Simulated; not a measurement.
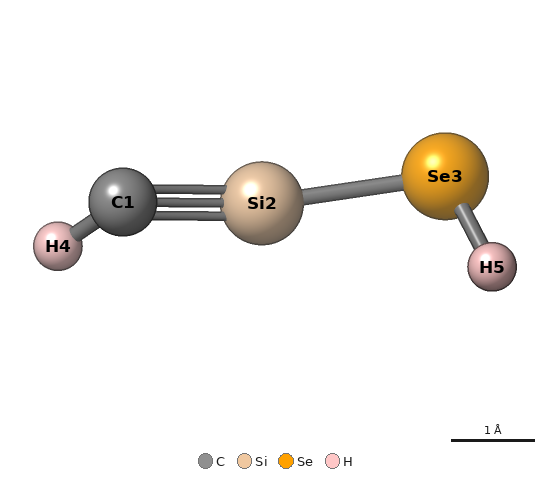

The picture comes from a calculation with the program.

Orthographic view. Distant atoms are faded towards the background colour. Geometry: atoms displaced at random (about 0.1 Å) from a stationary point of GFN2-xTB.

Write a Z-matrix (Å, degrees) in the order of the atom numbers, with these reference atoms: 2 to 1; 3 to 2, 1; 4 to 1, 2, 3; 5 to 3, 2, 1.

```
C  
Si   1   1.780
Se   2   2.243   1   162.4
H    1   1.065   2   122.8   3  -173.7
H    3   1.473   2   103.5   1    83.5
```

Timing: the CCSD(T)/def2-TZVPP run behind this (5 atoms in its input) took 53 s (wall time) on 4 threads (processor not recorded). The program was a development build.
